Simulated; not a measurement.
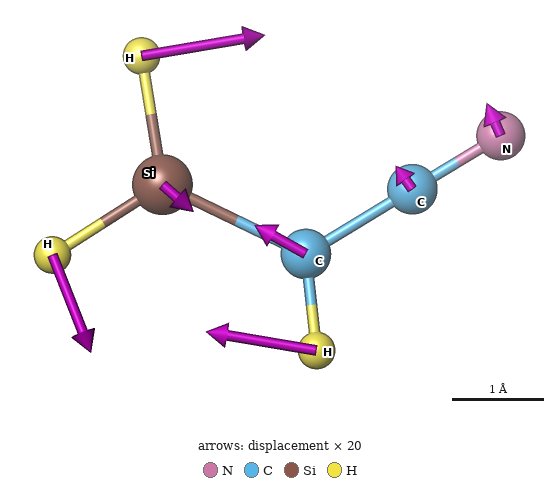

This is a relaxation of C$_{2}$H$_{3}$NSi. The starting structure is drawn; purple arrows show the displacements, magnified 20 times. The two geometries are superimposed by the best rigid fit.

Style: ball-and-stick. Shown face on.

Theory: RKS PBE0-D4/def2-TZVP.

Input file:
```yaml
crystal:
  periodic: [false, false, false]
  atoms:
    - {symbol: N, position_ang: [1.040800, -2.324240, 0.818660]}
    - {symbol: C, position_ang: [0.772110, -1.213270, 0.673270]}
    - {symbol: C, position_ang: [0.449820, 0.127850, 0.501960]}
    - {symbol: Si, position_ang: [-0.727820, 0.682600, -0.695040]}
    - {symbol: H, position_ang: [0.972040, 0.817010, 1.154190]}
    - {symbol: H, position_ang: [-1.045060, 2.095060, -0.851300]}
    - {symbol: H, position_ang: [-1.461890, -0.185010, -1.601740]}
basis:
  gaussian: {orbitals: def2-TZVP}
hamiltonian: {xc: pbe0, dispersion: d4}
relax: {f_tol: 0.005, max_steps: 200}
```

Command:
```bash
dft run in.yaml --threads 2 --pin off --events-out ev --progress --plain --max-ram 4352MiB
```

Question: Atoms of which element are displaced furthest, and by how much?

Answer: Hydrogen: up to 0.070 Å, against 0.033 Å for carbon.

Question: Describe the change and its energy.

Answer: H7 moves most after the best rigid fit: 0.070 Å. Largest moves by element: H 0.070 Å, C 0.033 Å, Si 0.023 Å, N 0.020 Å. Some distances before and after: C3–Si4 1.768 → 1.713 Å, Si4–H7 1.454 → 1.474 Å, Si4–H6 1.456 → 1.475 Å, C2–C3 1.390 → 1.405 Å. Among the angles between lasting bonds that change: H6–Si4–H7 113.7° → 117.2°, C3–Si4–H7 124.8° → 122.4°, Si4–C3–H5 121.9° → 119.9°. The energy falls by 1.68 kcal/mol in 5 accepted moves (6 points after the start). Largest force component: 1.3 eV/Å at the start, 0.0021 eV/Å at the end. The line search rejected the trial step at point 3 of the run, counted from 0. The run took 24 s on 2 threads of Arm Neoverse V1, on a shared host.
